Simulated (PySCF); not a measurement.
## Electronic structure of C₆H₄N₂S (SMILES c1ccc2nsnc2c1) in real space

The calculation's input:

```
{"job": {"kind": "uv", "xc": "PBE0", "basis": "def2-SVPD", "nstates": 6, "ntriplets": 2}, "charge": 0, "multiplicity": 1}
C     -1.431391     0.807776     0.152743
C     -1.534957    -0.598974     0.101529
C     -0.434007    -1.398941    -0.023113
C      0.824501    -0.779376    -0.102925
N      2.017339    -1.364417    -0.227787
S      3.144587    -0.221399    -0.276614
N      2.196051     1.067845    -0.143401
C      0.929958     0.656042    -0.052903
C     -0.224892     1.445353     0.078932
H     -2.336548     1.387949     0.254057
H     -2.515930    -1.046262     0.163726
H     -0.503022    -2.474201    -0.060777
H     -0.136077     2.519093     0.118805
```

Command:

```sh
OMP_NUM_THREADS=1 python probes_run.py task.json out
```

Geometry: GFN2-xTB.

All numbers below come from PBE0/def2-SVPD, SCF density, gas phase in PySCF 2.14.0.

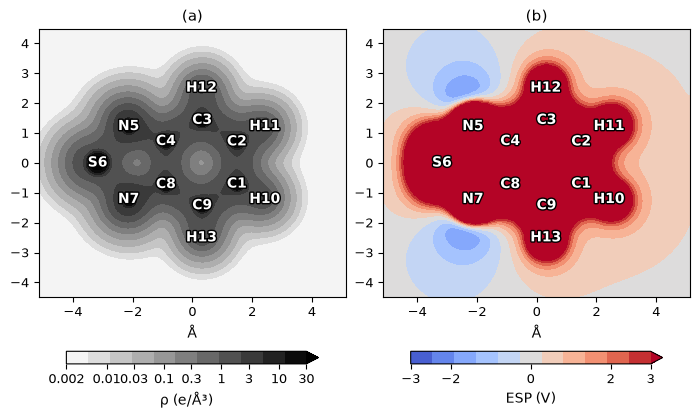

Figure 1. (a) total electron density; (b) molecular electrostatic potential on the molecular plane.

Read the bonding off the picture.

Answer. The plane passes through C, N, S and H nuclei.
C–N (1.33 Å): the density is about 2.4 e/Å³ at the midpoint.
C–C (1.37 Å): ρ at the midpoint is about 2.2 e/Å³.
S–N (1.61 Å): the density is about 1.8 e/Å³ at the midpoint.
C–H (1.08 Å): ρ at the midpoint is about 2 e/Å³.
C–C (1.41 Å): the density is about 2 e/Å³ at the midpoint.
In this plane, outside the dense part of the molecule, the potential is most negative (−1.9 V) near N5 and N7.

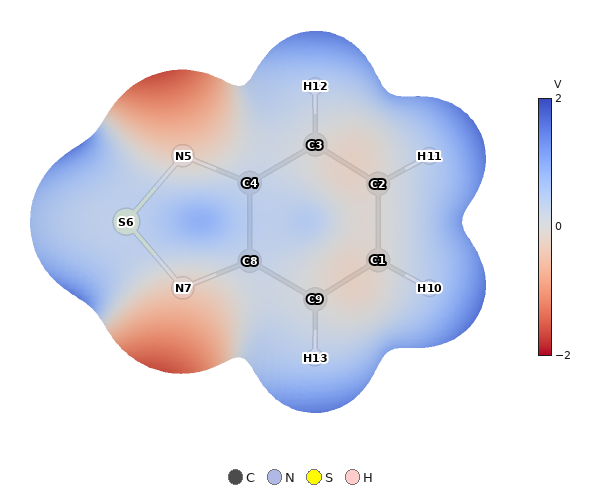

Figure 2. The molecular electrostatic potential painted on the density surface at 0.004 e/bohr³, seen across its widest extent; red is negative and blue positive.

Which sites attract a positive test charge, and which a negative one?

Answer. A positive charge is drawn to the negative regions and a negative charge to the positive ones. The most negative region (about −1.6 V) lies over N5 and N7, the most positive (about +1.5 V) over H10 and H11.

How polar is the molecule by this calculation?

Answer. Its dipole moment is 1.83 D.

Run time: the TDDFT PBE0/def2-SVPD run behind this (13 atoms in its input) took 42 s of wall time on one thread of Arm Neoverse V1, with a peak memory of 0.94 GiB. The host was shared with other jobs.
